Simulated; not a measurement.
# Stretching a chain: linear Hf chain

Runs of a linear Hf chain, by PBE; each point is a run of its own. Spin–orbit coupling is left out.

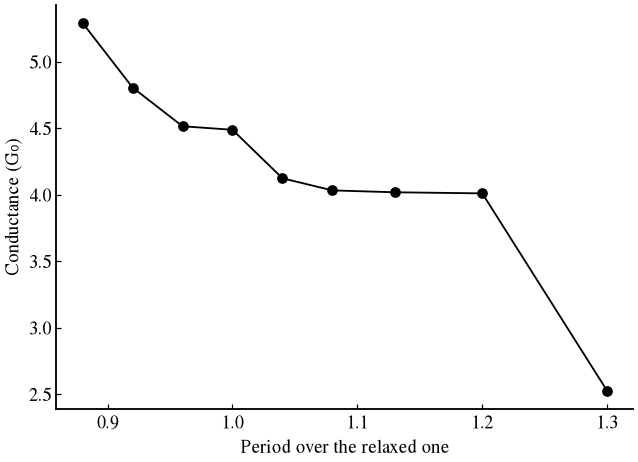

At the relaxed period the conductance is 4.49 G₀; squeezed to 0.88 of it the chain has 5.29 and drawn out to 1.30 it has 2.52. The sizes of the chain's magnetic moments add up to 0.3 μB a cell at 0.88 and 2.4 at 1.3. They change most between 1.2 and 1.3, from 0.0 to 2.4 μB, where the conductance goes from 4.01 to 2.52 G₀; runs started from other moments may change elsewhere. The atoms stay evenly spaced along the axis here, where a real chain might bend, pair up or break. The values count the open channels of a perfect chain, without contacts. Thermal smearing or an odd number of channels over both spins keeps some of them from being whole numbers.

```
Period over the relaxed one  Conductance (G₀)
                       0.88              5.29
                       0.92              4.81
                       0.96              4.51
                          1              4.49
                       1.04              4.12
                       1.08              4.03
                       1.13              4.02
                        1.2              4.01
                        1.3              2.52
```

Values given without a source come from calculations.

Wall times in the study that this comes from, which may hold more runs than are used here (SCF and transmission, PBE, spin-polarised, Hf, 1 atom, cutoff 420 eV), all on 4 threads of Arm Neoverse V2, shared host:

| k-mesh | wall time |
| --- | --- |
| 1×1×35 | 26 s |
| 1×1×34 | 23 s |
| 1×1×33 | 30 s |
| 1×1×31 | 30 s |
| 1×1×30 | 28 s |
| 1×1×29 | 18 s |
| 1×1×28 | 16 s |
| 1×1×26 | 22 s |
| 1×1×24 | 36 s |
